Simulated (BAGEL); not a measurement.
# Two attempts at SiH3Cl (SiClH3)

Wanted: the energy of SiH3Cl (SiClH3), CASCI(6 orbitals)/ANO-RCC-VDZP (DKH2, density fitting with svp-jkfit, 4 roots).

Program for the calculation: BAGEL 1.2.2.

8 further runs of the same task are left out: 6 that didn't finish, 2 set aside as unsound or not needed.

## Step 1: The structure to begin with

SiH3Cl: 5 atoms, total charge 0, spin state singlet. As SMILES, `[H][Si]([H])([H])Cl`. The shape is that of a GFN2-xTB optimisation.

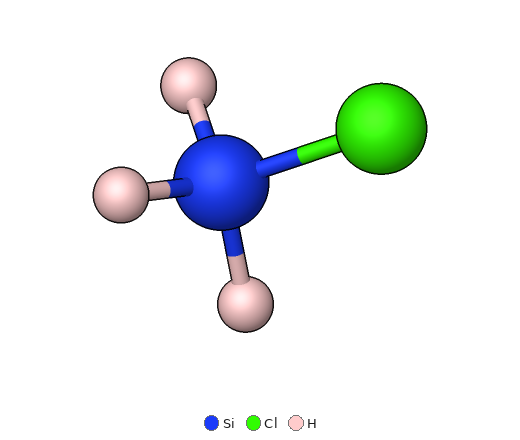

The structure, seen from a chosen angle (silicon blue, chlorine green, hydrogen pink).

## Step 2: The input as first written

File calc.json:

```json
{ "bagel" : [

{
  "title" : "molecule",
  "basis" : "ano-rcc-vdzp.json",
  "df_basis" : "svp-jkfit",
  "angstrom" : true,
  "dkh" : true,
  "geometry" : [
    { "atom" : "Si", "xyz" : [       0.000290,       0.001940,      -0.129410 ] },
    { "atom" : "Cl", "xyz" : [       0.010690,      -0.020840,       1.880630 ] },
    { "atom" : "H", "xyz" : [       1.382330,       0.011210,      -0.594910 ] },
    { "atom" : "H", "xyz" : [      -0.700750,       1.203700,      -0.566480 ] },
    { "atom" : "H", "xyz" : [      -0.692550,      -1.196020,      -0.589840 ] }
  ]
},

{
  "title" : "hf"
},

{
  "title" : "fci",
  "nstate" : 4,
  "ncore" : 14,
  "norb" : 6,
  "maxiter" : 2
}

]}
```

The basis set ANO-RCC-VDZP is read from a file made from the Basis Set Exchange's data (not shown).

Launch:

```console
$ BAGEL_NUM_THREADS=1 BAGEL calc.json > calc.out
```

The log of the run:

```text
* using 1 threads per process

  ===============================================================
  ===============================================================

  *** Geometry ***

  { "atom" : "Si", "xyz" : [      0.000548,      0.003666,     -0.244549 ] },
  { "atom" : "Cl", "xyz" : [      0.020201,     -0.039382,      3.553876 ] },
  { "atom" : "H", "xyz" : [      2.612225,      0.021184,     -1.124217 ] },
  { "atom" : "H", "xyz" : [     -1.324226,      2.274663,     -1.070492 ] },
  { "atom" : "H", "xyz" : [     -1.308730,     -2.260150,     -1.114636 ] },

  Number of auxiliary basis functions:      310

  Since a DF basis is specified, we compute 2- and 3-index integrals:
    o Being stored without compression. Storage requirement is 0.006 GB

  Number of basis functions:       51
  Number of electrons      :       34

    * METHOD: MOLECULE                             0.11

[... 13 lines left out ...]
    * SCF iteration converged.
[... 1 line left out ...]
    * Permanent dipole moment:
[... 38 lines left out ...]
     * ci vector, state   0, <S^2> = 0.0000
       222...    -0.9994557100

     * ci vector, state   1, <S^2> = -0.0000
       22a.b.    -0.6259559943
       22b.a.    -0.6259559943
       2a2.b.    -0.2879014130
       2b2.a.    -0.2879014130
       22ab..    -0.1375802435
       22ba..    -0.1375802435
       a22.b.     0.0543708093
       b22.a.     0.0543708093

     * ci vector, state   2, <S^2> = -0.0000
       2a2.b.     0.6401065059
       2b2.a.     0.6401065059
       22a.b.    -0.2824734644
       22b.a.    -0.2824734644
       22ab..    -0.0688604259
       22ba..    -0.0688604259
       2a2b..     0.0539315100
       2b2a..     0.0539315100

     * ci vector, state   3, <S^2> = -0.0000
       22ab..     0.6819388539
       22ba..     0.6819388539
       22a.b.    -0.1513886810
       22b.a.    -0.1513886810
       a22b..    -0.0820984502
       b22a..    -0.0820984502

    * METHOD: FCI                                  0.02

  ===============================================================
```

It took 0.69 s on 1 thread of Arm Neoverse V2, shared host.

## Step 3: Reading the log

The iterations ended before the threshold was met.

The fault: the iteration cap is too low for convergence. To mend it: iteration cap at its default in place of 2.

## Step 4: Second attempt

File casci.json:

```json
{ "bagel" : [

{
  "title" : "molecule",
  "basis" : "ano-rcc-vdzp.json",
  "df_basis" : "svp-jkfit",
  "angstrom" : "true",
  "dkh" : "true",
  "geometry" : [
    { "atom" : "Si", "xyz" : [       0.000290,       0.001940,      -0.129410 ] },
    { "atom" : "Cl", "xyz" : [       0.010690,      -0.020840,       1.880630 ] },
    { "atom" : "H", "xyz" : [       1.382330,       0.011210,      -0.594910 ] },
    { "atom" : "H", "xyz" : [      -0.700750,       1.203700,      -0.566480 ] },
    { "atom" : "H", "xyz" : [      -0.692550,      -1.196020,      -0.589840 ] }
  ]
},

{ "title" : "hf" },

{ "title" : "fci", "nstate" : 4, "ncore" : 14, "norb" : 6 }

]}
```

The basis set ANO-RCC-VDZP is read from a file made from the Basis Set Exchange's data (not shown).

Launch:

```console
$ BAGEL_NUM_THREADS=1 BAGEL casci.json > casci.out
```

The log of the run:

```text
* using 1 threads per process

  ===============================================================
  ===============================================================

  *** Geometry ***

  { "atom" : "Si", "xyz" : [      0.000548,      0.003666,     -0.244549 ] },
  { "atom" : "Cl", "xyz" : [      0.020201,     -0.039382,      3.553876 ] },
  { "atom" : "H", "xyz" : [      2.612225,      0.021184,     -1.124217 ] },
  { "atom" : "H", "xyz" : [     -1.324226,      2.274663,     -1.070492 ] },
  { "atom" : "H", "xyz" : [     -1.308730,     -2.260150,     -1.114636 ] },

  Number of auxiliary basis functions:      310

  Since a DF basis is specified, we compute 2- and 3-index integrals:
    o Being stored without compression. Storage requirement is 0.006 GB

  Number of basis functions:       51
  Number of electrons      :       34

    * METHOD: MOLECULE                             0.11

[... 13 lines left out ...]
    * SCF iteration converged.
[... 1 line left out ...]
    * Permanent dipole moment:
[... 38 lines left out ...]
     * ci vector, state   0, <S^2> = -0.0000
       222...     0.9994381101

     * ci vector, state   1, <S^2> = -0.0000
       22a.b.     0.5706699836
       22b.a.     0.5706699836
       2b2.a.     0.3791943857
       2a2.b.     0.3791943857
       22ab..     0.1255742564
       22ba..     0.1255742564
       2a2b..     0.0840927942
       2b2a..     0.0840927942
       a22.b.    -0.0651166682
       b22.a.    -0.0651166682

     * ci vector, state   2, <S^2> = 0.0000
       2a2.b.    -0.5720711337
       2b2.a.    -0.5720711337
       22a.b.     0.3803358737
       22b.a.     0.3803358737
       2b2a..    -0.1342091952
       2a2b..    -0.1342091952
       22ab..     0.0877843840
       22ba..     0.0877843840

     * ci vector, state   3, <S^2> = -0.0000
       22ba..    -0.5555843747
       22ab..    -0.5555843747
       2b2a..    -0.3830319304
       2a2b..    -0.3830319304
       22a.b.     0.1190667205
       22b.a.     0.1190667205
       b22a..     0.1178009722
       a22b..     0.1178009722
       2a2.b.     0.0842399363
       2b2.a.     0.0842399363

    * METHOD: FCI                                  0.04

  ===============================================================
```

It took 0.71 s on 1 thread of Arm Neoverse V2, shared host.

The roots found:

```tsv
excited state	energy (eV)
1	9.480
2	9.536
3	10.365
```

## Step 5: Outcome

At CASCI(6 orbitals)/ANO-RCC-VDZP (DKH2, density fitting with svp-jkfit, 4 roots):

```
                       quantity          value
energy of the lowest of 4 roots  -752.26629 Eh
       lowest excitation energy        9.48 eV
```

**Reading.** The basis has no diffuse functions, so Rydberg states are missing or pushed up, and the true lowest state may lie lower.
